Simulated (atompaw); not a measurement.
Input of atompaw 4.2.0.5:

```
Ho 67
GGA-PBESOL scalarrelativistic loggrid 2001 logderivrange -6 5 276
6 6 5 4 0 0
6 0 1.5
6 1 0
5 2 1
4 3 10
0 0 0
c
c
c
c
v
v
c
c
c
v
v
c
c
v
c
2
2.80 2.20 2.05 1.92
n
n
y
0.25
n
custom rrkj gramschmidtortho sinc
3 1 ultrasoft
1.60
1.80
1.80
2.80
2.80
2.80
```

Run as:
```bash
atompaw < Ho.input > Ho.log
```

Functional and relativity: PBEsol, scalar-relativistic.

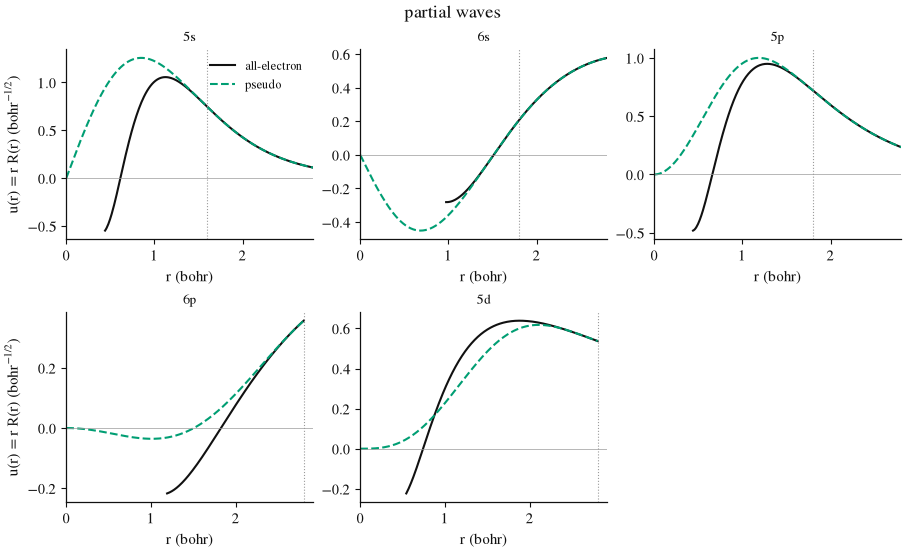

Partial waves u(r) = r R(r), all-electron (solid) and pseudo (dashed). Dotted lines mark the matching radii. The all-electron curves start outside the innermost oscillations, which aren't drawn.

Pseudo-waves: 5s has no node; 6s has a node at about 1.5 bohr; 5p has no node; 6p has a node at about 1.5 bohr; 5d has no node. A node in 6s and 6p is allowed, since a lower shell of the same l is also in the valence.

- Cutoffs needed: 25 Ry and 45 Ry (the cutoffs, on a coarse ladder, from which the occupation-weighted sum of valence levels, in a spherical-Bessel basis at the reference potential, stays within 10 and 1 mRy of its value at 400 Ry)
- Ghost test: no ghost state below the valence levels in the s, p, d, f channels (spherical-Bessel basis up to 400 Ry, 20 bohr box)
- Lowest eigenvalue of the overlap operator: 0.18 (s channel)
- Overlap eigenvalues printed by atompaw (projector basis): 0.0169, 0.176, 0.456, 4.19, 6.39, 579
- Share of each valence orbital outside the PAW sphere: 5s 0 %, 6s 74 %, 5p 2 %, 6p 92 %, 5d 37 %

Time and hardware: the atompaw run behind this took 14 s of wall time on one thread (processor not recorded).
